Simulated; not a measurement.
# N on the Ru(0001) surface

N atoms on one face of a Ru(0001) slab of four planes, one for every nine atoms of the outermost plane. The atoms were relaxed with PBE. Deeper planes are drawn paler.

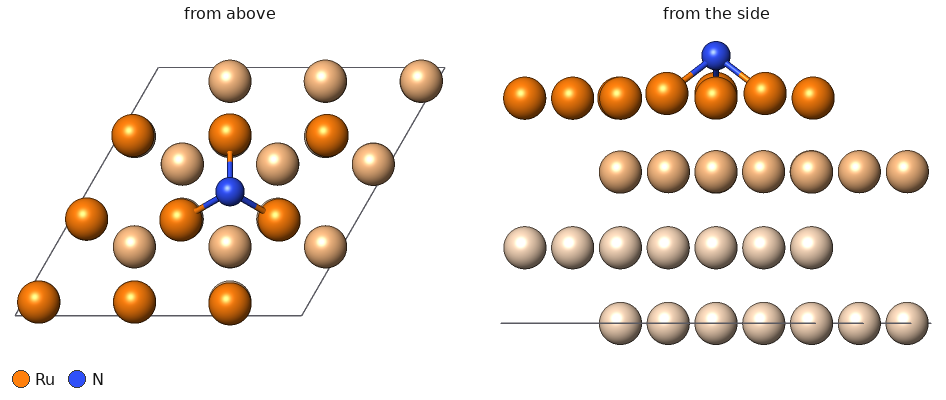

Each N sits in a hollow between three atoms, 1.16 Å above the outermost plane of Ru, with N–Ru distances of 1.93 Å. No atom of the second plane lies below it, which makes it the fcc hollow. Whether another site would be lower in energy isn't told by this run.

Measured cost: 11 min on 4 threads of Arm Neoverse V1, shared host (relaxation of atoms, PBE, Ru36N, 37 atoms, k-mesh 4×4×1, cutoff 420 eV).
